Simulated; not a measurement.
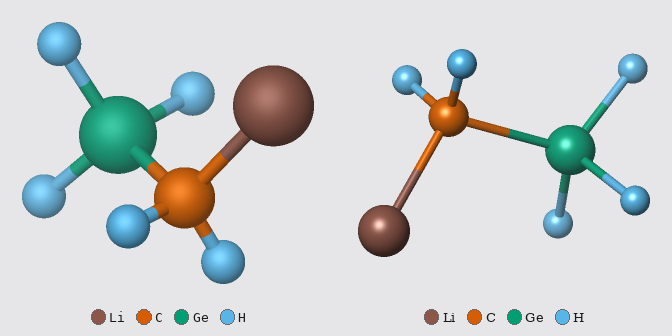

Two views of one molecule.

Computed geometry: PBE0-D4/def2-TZVP optimisation. No frequency run is at hand to confirm it as a minimum.

Describe the molecule.

The molecule is CH5GeLi. As SMILES it reads `[Li][CH2][GeH3]`. The point group is Cs. Coordination: 1 C tetrahedral; 1 Ge tetrahedral.

The PBE0-D4/def2-TZVP relaxation behind this (8 atoms in its input) needed 20 s of wall time on 2 threads of Intel Xeon Platinum 8488C. The host was shared with other jobs. The program was a development build.
